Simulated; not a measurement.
# SnH2IF (SMILES [F][SnH2][I]) at CCSD(T)/def2-SVP (core potential)

Aim: the vertical ionisation energy of SnH2IF at CCSD(T)/def2-SVP (core potential), from 2 runs. 

The calculation is run with an electronic-structure code.

72 further runs of the same task are left out: 3 that didn't finish, 69 set aside as unsound or not needed. Runs told in other sessions of the task aren't counted.

### 1 The system as given

The species is SnH2IF (5 atoms), meant as a singlet with charge 0. As SMILES, `[F][SnH2][I]`. Geometry: relaxed at PBE0-D4/def2-TZVP.

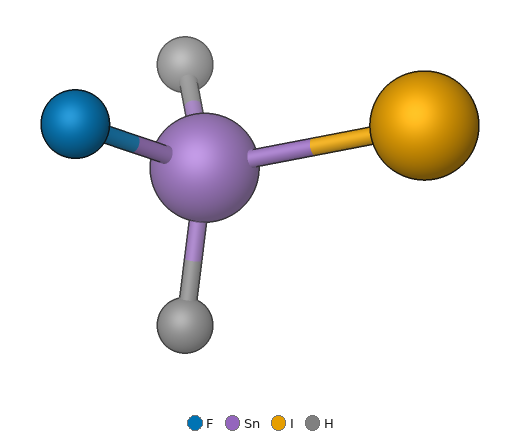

Viewed from a chosen angle; fluorine blue, tin purple, iodine amber, hydrogen grey.

### 2 The energy at CCSD(T)/def2-SVP (core potential)

The input, molecule.yaml:

```yaml
basis:
  gaussian: {orbitals: def2-SVP}
crystal:
  periodic: [false, false, false]
  atoms:
    - {symbol: F, position_ang: [-0.963700, 0.032500, 1.587200]}
    - {symbol: Sn, position_ang: [-0.104500, 0.137500, -0.123900]}
    - {symbol: I, position_ang: [1.905600, -1.598700, -0.028800]}
    - {symbol: H, position_ang: [-1.274300, -0.369700, -1.244300]}
    - {symbol: H, position_ang: [0.486900, 1.724800, -0.231400]}
correlation: {method: ccsd_t, frozen_orbitals: {F: 1, H: 0, I: 4, Sn: 4}}
accuracy: high
scf: {omitted_lower_state_checks: [cluster_reference, increment]}
```

Launch:

```bash
$ dft run molecule.yaml --threads 1 --pin off --max-ram 2610MiB --events-out events.jsonl --progress --plain --runs-dir runs
```

Log, cut to the lines that bear on the results:

```text
Warning: RAYON_NUM_THREADS=1 ignored (pool sized by the plan → 1); use --threads N
Functional definition: HF
  name "HF"
[...]
1801 factors; integrals over basis functions are off by at most 4.6e-9 eV
[...]
mean field -16614.60783115 eV, -610.5755760090 hartree, gradient 4.9e-8 eV, S^2 0.000000; 0 other end points of the search recorded, 0 dependent functions left out
9 core orbitals not correlated: weight in the atoms' cores, before any rotation towards them, 1.000 or more for the frozen orbitals, at most 0.000 for the correlated occupied ones
reference -16614.60783115 eV, -610.5755760090 hartree; 20, 20 occupied and 47, 47 virtual orbitals, 1801 factors
second order -11.34450848 eV of doubles, -0.00000000 eV of singles
cycle   1  -11.61556300 eV  change   -2.7e-1 eV  update   8.9e-2
[...]
cycle  21  -11.97604720 eV  change    2.0e-9 eV  update   1.2e-9
perturbative correction -0.24109218 eV, -0.0088599741 hartree
Total energy: -16626.82497053 eV, -611.0245476002 hartree
Checks for a lower state left out: cluster_reference, increment
```

It took 25 s on 1 thread of Arm Neoverse V1, shared host; peak memory 0.4 GiB.

### 3 The doublet cation

The input, input.yaml:

```yaml
crystal:
  periodic: [false, false, false]
  atoms:
    - {symbol: F, position_ang: [-0.963700, 0.032500, 1.587200]}
    - {symbol: Sn, position_ang: [-0.104500, 0.137500, -0.123900]}
    - {symbol: I, position_ang: [1.905600, -1.598700, -0.028800]}
    - {symbol: H, position_ang: [-1.274300, -0.369700, -1.244300]}
    - {symbol: H, position_ang: [0.486900, 1.724800, -0.231400]}
basis:
  gaussian: {orbitals: def2-SVP}
total_charge: 1
magnetization: {spin_polarized: true, initial_magnetization: 1}
correlation: {method: ccsd_t, frozen_orbitals: {F: 1, H: 0, I: 4, Sn: 4}}
accuracy: high
scf: {omitted_lower_state_checks: [cluster_reference, increment]}
```

Launch:

```bash
$ dft run input.yaml --threads 1 --pin off --max-ram 2610MiB --events-out events.jsonl --progress --plain --runs-dir runs
```

Log:

```text
Warning: RAYON_NUM_THREADS=1 ignored (pool sized by the plan → 1); use --threads N
[... 15 lines left out ...]
9 core orbitals not correlated: weight in the atoms' cores, before any rotation towards them, 1.000 or more for the frozen orbitals, at most 0.000 for the correlated occupied ones
[... 36 lines left out ...]
Total energy: -16616.93446207 eV, -610.6610781184 hartree
Checks for a lower state left out: cluster_reference, increment
```

Run time: 2 min. Hardware: 1 thread of Arm Neoverse V1, shared host; peak memory 0.79 GiB.

### 4 Results

At CCSD(T)/def2-SVP (core potential), 9 core orbitals frozen:

```
                                                   quantity          value
                               singlet SnH2IF: total energy  -611.02455 Eh
singlet SnH2IF: correlation energy (9 core orbitals frozen)     -449.0 mEh
                             singlet SnH2IF: (T) correction      -8.86 mEh
                              singlet SnH2IF: T1 diagnostic          0.010
                               doublet cation: total energy  -610.66108 Eh
doublet cation: correlation energy (9 core orbitals frozen)     -431.0 mEh
                             doublet cation: (T) correction      -8.90 mEh
          doublet cation: ⟨S²⟩ of the reference determinant          0.758
                              doublet cation: T1 diagnostic          0.013
         vertical ionisation energy (to the doublet cation)       9.891 eV
```

In words: The vertical ionisation energy comes to 9.89 eV (228 kcal/mol). The triples (singlet SnH2IF) make up 2.0 % of the correlation energy. The triples (doublet cation) make up 2.1 % of the correlation energy.
